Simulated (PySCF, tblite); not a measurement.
# C9H11OP: geometry, infrared bands and NMR shifts

What infrared bands and NMR shifts should C9H11OP (`C#CCP(CC)c1ccco1`) show?

Programs: tblite 0.8.0 and PySCF 2.14.0, with density-fitted response routines of our own. Each step states its level of theory. These are calculated values for one molecule in the gas phase, unless marked as measured. Atoms are numbered from 0 throughout.

## (1) Starting geometry

22 atoms, charge 0, multiplicity 1; geometry from: force field or distance geometry start.

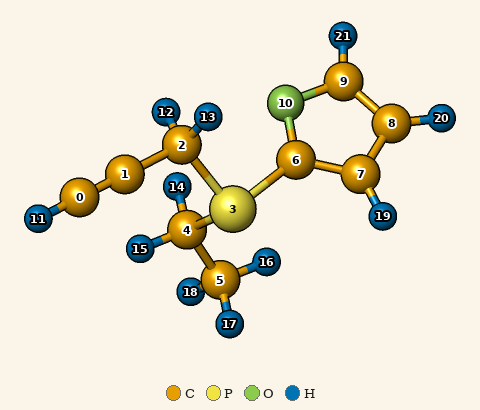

As it starts; carbon amber, phosphorus yellow, oxygen green, hydrogen blue, atoms numbered.

## (2) Geometry optimisation with GFN2-xTB

The job: settings as JSON, then the geometry in Å.

```
{"job": {"kind": "relax", "xc": "GFN2-xTB", "basis": "xTB"}, "charge": 0, "multiplicity": 1}
C     -3.250900     2.347800     1.659300
C     -2.136500     1.963300     1.515900
C     -0.737700     1.490300     1.370100
P     -0.768300    -0.232300     0.722300
C     -1.154900     0.106100    -1.039100
C     -1.146500    -1.153900    -1.898600
C      1.033800    -0.523600     0.602500
C      1.678000    -1.710200     0.885500
C      3.055800    -1.490100     0.650300
C      3.155200    -0.177200     0.253100
O      1.933800     0.412400     0.218700
H     -4.264700     2.691200     1.782500
H     -0.203200     2.161500     0.703100
H     -0.236300     1.516200     2.335100
H     -0.449800     0.843900    -1.457900
H     -2.153600     0.558700    -1.094800
H     -0.149900    -1.616600    -1.913100
H     -1.858600    -1.900200    -1.524600
H     -1.415900    -0.908600    -2.922400
H      1.210600    -2.632500     1.214200
H      3.860400    -2.184000     0.764300
H      3.988500     0.457300    -0.035600
```

Command:

```sh
$ OMP_NUM_THREADS=1 python probes_run.py task.json out
```

This one command runs all jobs of the session in turn.

**Question.** This job is followed by: GFN2-xTB harmonic vibrations, gas phase; GIAO PBE0/pcSseg-1 NMR shielding, non-relativistic, gas phase. What will the session give for the following? strongest single infrared mode (GFN2-xTB); zero-point energy (GFN2-xTB); ¹³C shifts against TMS (PBE0/pcSseg-1); ¹H shifts against TMS (PBE0/pcSseg-1, means over atoms taken as alike); ³¹P shifts against H3PO4 (PBE0/pcSseg-1); ¹⁷O shifts against H2O (PBE0/pcSseg-1); surface potential, least and greatest.

As calculated:

| quantity | value |
| --- | --- |
| strongest single infrared mode (GFN2-xTB) | 1171 cm⁻¹, 49 km/mol |
| zero-point energy (GFN2-xTB) | 106.7 kcal/mol |
| ¹³C shifts against TMS (PBE0/pcSseg-1) | 158.1, 151.8, 130.0, 117.6, 85.8, 76.0, 27.4, 20.7, 12.0 ppm |
| ¹H shifts against TMS (PBE0/pcSseg-1, means over atoms taken as alike) | 7.75, 7.17, 6.61, 2.93, 2.12, 1.44, 0.98 ppm |
| ³¹P shifts against H3PO4 (PBE0/pcSseg-1) | -64.1 ppm |
| ¹⁷O shifts against H2O (PBE0/pcSseg-1) | 308.0 ppm |
| surface potential, least and greatest | -0.95 V and 1.23 V |

Over 98 steps the energy fell by 0.145 eV; of the close pairs, C1–C2 changed most, 1.484 to 1.441 Å. No mode is imaginary among the 60: a minimum at this level. The strongest single mode, at 1171 cm⁻¹, is spread over several atoms, C6, O10, H21, C8 among them. GFN2-xTB is a fitted tight-binding method: band positions and strengths are rough. Its intensities can rank the bands wrongly. At PBE0/pcSseg-1: Shielding is most anisotropic at O10 (span 385 ppm, paramagnetic term -371 ppm). NICS(1)zz of -26 ppm above the planar ring from C6 marks a diatropic (aromatic) ring current. At PBE0/pcSseg-1, counted by nearest atom on the grid, the HOMO lies on C6, C9 about 26 % each; C7, C8 about 11 % each, the LUMO on C6, C9 about 18 % each; O10 12 %.

Wall-clock times with 22 atoms in the input: PBE0/pcSseg-1 NMR shielding in PySCF, 79 s, on one thread of Arm Neoverse V1. Time covers all that its run computed. The hosts were shared, so the times are rough.
